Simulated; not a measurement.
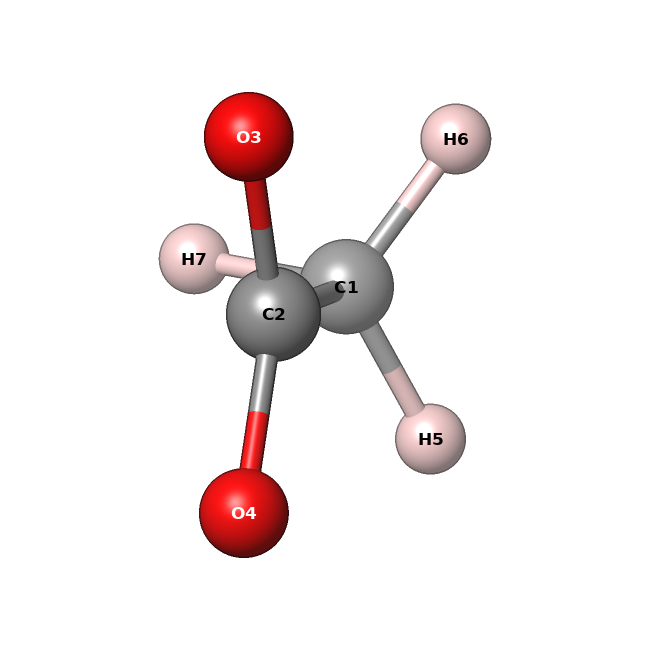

Source: calculation with the program.

C1 lies behind C2. The molecule seen a little off the C2–C1 bond, C2 in front. Depth is shown by fading: the farther an atom, the more it takes the colour of the background. State: charge −1, singlet. Geometry: moved along internal coordinates away from the minimum.

**What is the torsion angle O3–C2–C1–H5? The sign is positive where the front bond must turn clockwise to cover the back bond.**

157°, antiperiplanar (anti).

The run behind this (7 atoms in its input) took 1.9 s on 2 threads (processor not recorded). The program was a development build.
